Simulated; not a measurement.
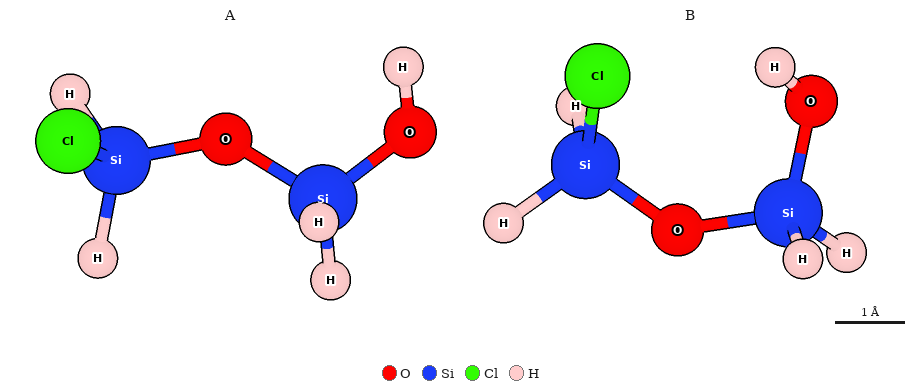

Two geometries of Si2H5O2Cl (coarse preliminary run), drawn at one scale. One is the start of a relaxation, the other its converged end. Style: ball-and-stick. Shown face on.

Computed with an electronic-structure code, RKS PBE-D4/def2-SVP. (force threshold 0.03 eV/Å; at most 200 steps)

### Which geometry has the lower energy?

Structure B is the relaxed one. The start comes from a force field. The energy falls by 0.255 eV in 30 accepted moves (34 points after the start). The largest force component goes from 1.5 to 0.021 eV/Å. The line search rejected the trial steps at points 5, 19, 25, 28 of the run, counted from 0. The forces were under the threshold at step 6 (counted from 0), but the run went on from there. The atom that moves furthest after the best rigid fit is an H atom (1.43 Å). Largest moves by element: H 1.43 Å, Cl 1.41 Å, O 1.34 Å, Si 0.25 Å. Among the contacts that change: Cl–Si 2.019 → 2.104 Å, O–Si 1.633 → 1.671 Å, O–Si 1.723 → 1.693 Å, H–Si 1.466 → 1.492 Å. Bond angles that change, for instance: O–Si–H 108.8° → 112.8°, Si–O–H 117.6° → 114.1°, O–Si–H 109.6° → 106.6°. Among other motions, groups turn about O–Si by about 165°, O–Si by about 115°, O–Si by about 20°. The run took about 110 core-seconds on a shared host.
